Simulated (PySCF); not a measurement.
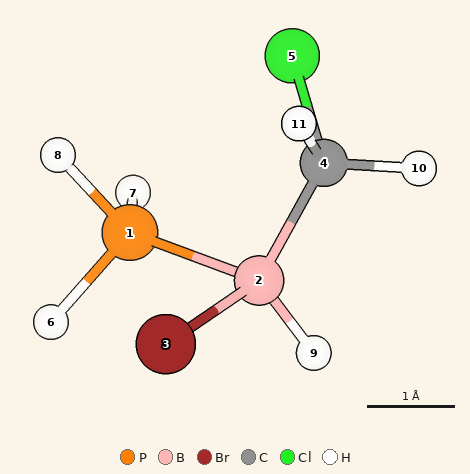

*The starting structure (ball-and-stick view, seen at a tilt; atoms are numbered from 1 in the order of the input).*

Bond lengths as drawn: B–Br 2.00 Å, B–C 1.60 Å, B–H 1.16 Å, B–P 1.97 Å, C–Cl 1.79 Å, C–H 1.11 to 1.12 Å and H–P 1.36 to 1.39 Å.

**Geometry relaxation, with input and output: CH6BBrClP**

- system: CH6BBrClP
- method: PBE0-D3(BJ)/def2-SVP geometry optimisation, gas phase (PySCF 2.14.0)

### Input file
```
{"job": {"xc": "PBE0", "basis": "def2-SVP", "d3": "d3bj", "grid": 1, "shake": 0.01, "kind": "geom"}, "charge": 0, "multiplicity": 1}
P      1.376180    -0.010560     0.234160
B     -0.301760     0.519580    -0.661420
Br    -0.443300     2.367830     0.089300
C     -1.406600    -0.480350    -0.076820
Cl    -0.611960    -1.957270     0.537570
H      2.349930     0.967640     0.059670
H      2.126090    -1.129420     0.048370
H      1.293040     0.053500     1.597010
H     -0.173360     0.556190    -1.817670
H     -2.160670    -0.829460    -0.806570
H     -2.009490    -0.083510     0.780750
```

The first line tells a small driver script what to run in PySCF; the rest is the geometry in Å.

Hardware: 1 CPU thread, shared host.

Command:
```bash
OMP_NUM_THREADS=1 python <driver script> task.json out
```

### The program's output
```
step   0  E = -3441.03208669  max force = 0.027300
step   1  E = -3441.04151541  max force = 0.005195
step   2  E = -3441.04208972  max force = 0.001872
step   3  E = -3441.04259192  max force = 0.002622
step   4  E = -3441.04354209  max force = 0.005168
step   5  E = -3441.04398607  max force = 0.003926
step   6  E = -3441.04425987  max force = 0.001452
step   7  E = -3441.04438939  max force = 0.002326
step   8  E = -3441.04446068  max force = 0.001924
step   9  E = -3441.04447748  max force = 0.000688
step  10  E = -3441.04447990  max force = 0.000201
optimisation converged
```

### Trajectory as extended XYZ (Å, eV, eV/Å), 11 frames, from step=0 to step=10
```
11
Properties=species:S:1:pos:R:3:forces:R:3 step=0 energy=-93635.25242
P     1.3762   -0.0106    0.2342   -0.2983   1.1938  -0.6315
B    -0.3018    0.5196   -0.6614   -0.0733  -0.1079   1.0757
Br   -0.4433    2.3678    0.0893   -0.1663   0.5541   0.1009
C    -1.4066   -0.4803   -0.0768   -1.4038   0.1014   0.4349
Cl   -0.6120   -1.9573    0.5376   -0.1191  -0.9067   0.2150
H     2.3499    0.9676    0.0597    0.4318   0.4450  -0.2553
H     2.1261   -1.1294    0.0484    0.6744  -1.2418  -0.3359
H     1.2930    0.0535    1.5970   -0.2135  -0.0425   1.1089
H    -0.1734    0.5562   -1.8177    0.3112  -0.0853  -1.2003
H    -2.1607   -0.8295   -0.8066    0.2859   0.1505  -0.0544
H    -2.0095   -0.0835    0.7808    0.5711  -0.0607  -0.4579
11
Properties=species:S:1:pos:R:3:forces:R:3 step=1 energy=-93635.50899
P     1.4373    0.0708    0.2509   -0.0384  -0.1582   0.1350
B    -0.2946    0.4735   -0.6115   -0.0194  -0.0176  -0.0831
Br   -0.5421    2.3805    0.0678   -0.0353  -0.0154  -0.0530
C    -1.4492   -0.5185   -0.0609    0.2064  -0.1537   0.0597
Cl   -0.7843   -2.1035    0.5644   -0.0135   0.2671  -0.1464
H     2.4019    1.0681   -0.0055    0.0174   0.0103  -0.0586
H     2.1729   -1.1253    0.0037   -0.1482   0.1631   0.0172
H     1.3674    0.1044    1.6633    0.0483  -0.0449  -0.0549
H    -0.1034    0.4776   -1.8152    0.0716  -0.0556   0.1306
H    -2.1579   -0.7933   -0.8496   -0.0726   0.0140  -0.0627
H    -2.0114   -0.0788    0.7699   -0.0164  -0.0093   0.1161
11
Properties=species:S:1:pos:R:3:forces:R:3 step=2 energy=-93635.52461
P     1.4174    0.0680    0.2639    0.0183   0.0025   0.0545
B    -0.2984    0.4825   -0.6126    0.0142   0.0963   0.0024
Br   -0.5563    2.3941    0.0435   -0.0387  -0.0064  -0.0562
C    -1.4400   -0.5120   -0.0590   -0.0079  -0.0873   0.0170
Cl   -0.7275   -2.0790    0.5260   -0.0574  -0.0031  -0.0464
H     2.3971    1.0471   -0.0118    0.0097   0.0084  -0.0129
H     2.1229   -1.1350    0.0137   -0.0285   0.0371  -0.0194
H     1.3620    0.1006    1.6745    0.0330  -0.0097  -0.0029
H    -0.0893    0.4713   -1.8088    0.0685  -0.0569   0.0247
H    -2.1569   -0.7892   -0.8433   -0.0386   0.0493   0.0225
H    -1.9946   -0.0927    0.7912    0.0276  -0.0301   0.0166
11
Properties=species:S:1:pos:R:3:forces:R:3 step=3 energy=-93635.53828
P     1.4161    0.0765    0.2836   -0.0231   0.1348  -0.0368
B    -0.2950    0.4799   -0.6049   -0.0644   0.0776   0.1099
Br   -0.5787    2.4000    0.0058   -0.0340  -0.0071  -0.0459
C    -1.4417   -0.5128   -0.0554   -0.0700   0.0155  -0.0497
Cl   -0.7412   -2.0985    0.4648    0.0208  -0.1174   0.0085
H     2.3972    1.0476   -0.0224   -0.0175  -0.0104   0.0288
H     2.1060   -1.1249    0.0248    0.0561  -0.1019  -0.0320
H     1.3902    0.1143    1.6932    0.0138   0.0048   0.0460
H    -0.0608    0.4461   -1.7927    0.0733  -0.0677  -0.0596
H    -2.1760   -0.7594   -0.8359   -0.0134   0.0931   0.0526
H    -1.9796   -0.1132    0.8165    0.0583  -0.0213  -0.0219
11
Properties=species:S:1:pos:R:3:forces:R:3 step=4 energy=-93635.56413
P     1.4071    0.1055    0.3370   -0.0199   0.2425  -0.1585
B    -0.2892    0.4700   -0.5889   -0.1635   0.0609   0.2101
Br   -0.6557    2.4077   -0.1236   -0.0074  -0.0186  -0.0106
C    -1.4382   -0.5167   -0.0433   -0.1224   0.2174  -0.1386
Cl   -0.7714   -2.1581    0.2635    0.0909  -0.2658   0.0531
H     2.3894    1.0545   -0.0315   -0.0244  -0.0112   0.0884
H     2.0638   -1.1028    0.0635    0.1378  -0.2307  -0.0236
H     1.4487    0.1602    1.7455   -0.0276   0.0254   0.0815
H     0.0195    0.3618   -1.7529    0.0497  -0.0828  -0.1484
H    -2.2377   -0.6477   -0.7885    0.0158   0.0805   0.0664
H    -1.8998   -0.1786    0.8964    0.0710  -0.0177  -0.0199
11
Properties=species:S:1:pos:R:3:forces:R:3 step=5 energy=-93635.57622
P     1.4051    0.1283    0.3593   -0.0007   0.1503  -0.1234
B    -0.2884    0.4610   -0.5861   -0.1048   0.0228   0.1094
Br   -0.7011    2.4011   -0.2052    0.0138  -0.0009   0.0209
C    -1.4330   -0.5210   -0.0366   -0.0909   0.2019  -0.0782
Cl   -0.8011   -2.1975    0.1293    0.0730  -0.1918   0.0295
H     2.3889    1.0711   -0.0178   -0.0158  -0.0104   0.0655
H     2.0559   -1.0895    0.0949    0.0974  -0.1490  -0.0027
H     1.4612    0.1954    1.7690   -0.0453   0.0231   0.0544
H     0.0565    0.3052   -1.7380    0.0029  -0.0554  -0.1029
H    -2.2791   -0.5711   -0.7386    0.0250   0.0340   0.0420
H    -1.8284   -0.2273    0.9472    0.0454  -0.0246  -0.0145
11
Properties=species:S:1:pos:R:3:forces:R:3 step=6 energy=-93635.58367
P     1.4064    0.1374    0.3551   -0.0008  -0.0088  -0.0166
B    -0.2904    0.4576   -0.5943    0.0182  -0.0291  -0.0523
Br   -0.7044    2.3973   -0.2218    0.0096   0.0028   0.0247
C    -1.4281   -0.5229   -0.0357   -0.0174   0.0747   0.0125
Cl   -0.8106   -2.2177    0.0802    0.0254  -0.0176  -0.0027
H     2.3939    1.0844    0.0046    0.0000  -0.0019   0.0153
H     2.0692   -1.0876    0.1147    0.0217   0.0023   0.0093
H     1.4325    0.2121    1.7678   -0.0391   0.0100   0.0032
H     0.0502    0.2868   -1.7502   -0.0312  -0.0096  -0.0081
H    -2.2960   -0.5435   -0.7097    0.0017  -0.0007   0.0031
H    -1.7863   -0.2482    0.9666    0.0119  -0.0222   0.0115
11
Properties=species:S:1:pos:R:3:forces:R:3 step=7 energy=-93635.58719
P     1.4052    0.1385    0.3461    0.0010  -0.0647   0.0412
B    -0.2909    0.4557   -0.6072    0.0630  -0.0493  -0.1196
Br   -0.6922    2.3951   -0.2168   -0.0012   0.0113   0.0177
C    -1.4220   -0.5230   -0.0349    0.0187  -0.0125   0.0504
Cl   -0.8030   -2.2235    0.0625   -0.0014   0.0560  -0.0173
H     2.3952    1.0920    0.0240    0.0063   0.0062  -0.0076
H     2.0842   -1.0855    0.1289   -0.0133   0.0576   0.0090
H     1.3897    0.2185    1.7596   -0.0215  -0.0011  -0.0214
H     0.0311    0.2846   -1.7701   -0.0342   0.0123   0.0418
H    -2.3022   -0.5392   -0.6917   -0.0133  -0.0070  -0.0106
H    -1.7586   -0.2574    0.9768   -0.0042  -0.0087   0.0163
11
Properties=species:S:1:pos:R:3:forces:R:3 step=8 energy=-93635.58913
P     1.4019    0.1393    0.3402    0.0049  -0.0442   0.0473
B    -0.2900    0.4522   -0.6226    0.0493  -0.0401  -0.0989
Br   -0.6822    2.3918   -0.2159   -0.0052   0.0146   0.0084
C    -1.4137   -0.5241   -0.0324    0.0255  -0.0564   0.0399
Cl   -0.7921   -2.2266    0.0350   -0.0139   0.0617  -0.0112
H     2.3923    1.1007    0.0437    0.0045   0.0069  -0.0118
H     2.0988   -1.0783    0.1459   -0.0189   0.0464   0.0025
H     1.3432    0.2238    1.7520   -0.0033  -0.0075  -0.0199
H     0.0126    0.2816   -1.7897   -0.0201   0.0184   0.0439
H    -2.3088   -0.5349   -0.6690   -0.0127  -0.0028  -0.0084
H    -1.7255   -0.2699    0.9903   -0.0100   0.0030   0.0081
11
Properties=species:S:1:pos:R:3:forces:R:3 step=9 energy=-93635.58959
P     1.4004    0.1394    0.3383    0.0015  -0.0068   0.0206
B    -0.2893    0.4499   -0.6296    0.0131  -0.0184  -0.0341
Br   -0.6795    2.3899   -0.2132   -0.0036   0.0066   0.0016
C    -1.4101   -0.5261   -0.0313    0.0152  -0.0354   0.0142
Cl   -0.7847   -2.2259    0.0303   -0.0088   0.0276  -0.0041
H     2.3885    1.1063    0.0507    0.0001   0.0034  -0.0044
H     2.1062   -1.0724    0.1499   -0.0063   0.0142  -0.0020
H     1.3258    0.2223    1.7487    0.0020  -0.0056  -0.0059
H     0.0047    0.2835   -1.7974   -0.0042   0.0083   0.0155
H    -2.3094   -0.5385   -0.6625   -0.0045   0.0015  -0.0019
H    -1.7163   -0.2726    0.9935   -0.0045   0.0047   0.0007
11
Properties=species:S:1:pos:R:3:forces:R:3 step=10 energy=-93635.58966
P     1.3999    0.1412    0.3391   -0.0010   0.0085   0.0014
B    -0.2892    0.4482   -0.6312   -0.0026  -0.0041   0.0010
Br   -0.6832    2.3882   -0.2142   -0.0012   0.0020   0.0004
C    -1.4087   -0.5286   -0.0309    0.0032  -0.0103  -0.0004
Cl   -0.7822   -2.2264    0.0284   -0.0014   0.0029   0.0008
H     2.3853    1.1114    0.0527   -0.0011   0.0012   0.0010
H     2.1092   -1.0674    0.1490    0.0022  -0.0021  -0.0027
H     1.3237    0.2210    1.7492    0.0010  -0.0023   0.0009
H     0.0045    0.2835   -1.7983    0.0013   0.0009  -0.0016
H    -2.3091   -0.5408   -0.6607    0.0005   0.0014   0.0010
H    -1.7139   -0.2745    0.9942   -0.0007   0.0019  -0.0018
```

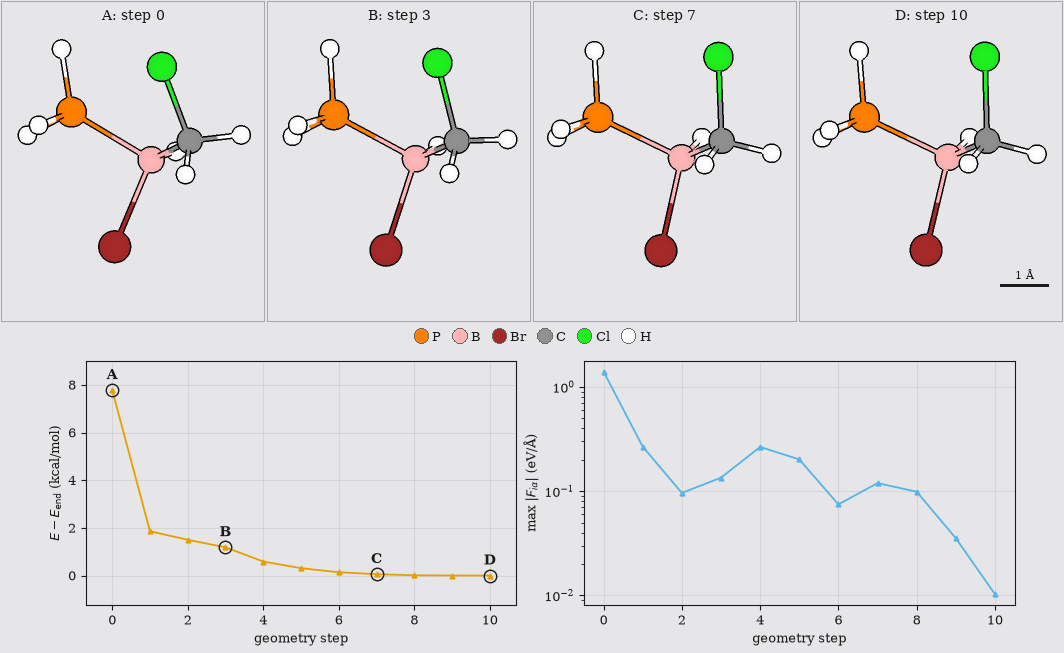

*Frames of the relaxation (ball-and-stick view, seen at a tilt) above the curves, on which the letters mark them (steps are counted from 0).*

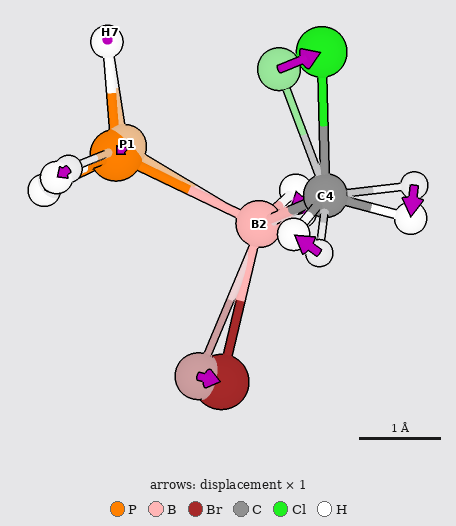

*Start (faint) and end (solid) with the displacements as pink arrows, at true length (ball-and-stick view, seen at a tilt). The two geometries are laid on each other by the best rigid fit.*

The largest move after the best rigid fit is that of Cl5, 0.62 Å. Largest moves by element: Cl 0.62 Å, H 0.42 Å, Br 0.33 Å, P 0.15 Å, B 0.07 Å, C 0.06 Å. Distances before and after: P1–H7 1.360 → 1.414 Å, B2–H9 1.164 → 1.215 Å, P1–H8 1.367 → 1.414 Å, C4–Cl5 1.786 → 1.811 Å. Among the angles that change: B2–P1–H7 128.9° → 119.8°, P1–B2–H9 111.4° → 104.2°, P1–B2–Br3 97.9° → 102.4°. The energy falls by 7.78 kcal/mol in 10 geometry steps. Largest force component: 1.4 eV/Å at the start, 0.01 eV/Å at the end. (Atoms are counted from 1 in the order of the input.)

### Summary

| quantity | value |
| --- | --- |
| outcome | converged |
| total energy | −3441.044480 hartree |
| dipole moment | 4.01 D |
| point group | C1 |
| wall time | 85 s |
| peak memory | 0.54 GiB |

Hardware used: one thread of Arm Neoverse V2. The machine was shared with other jobs.
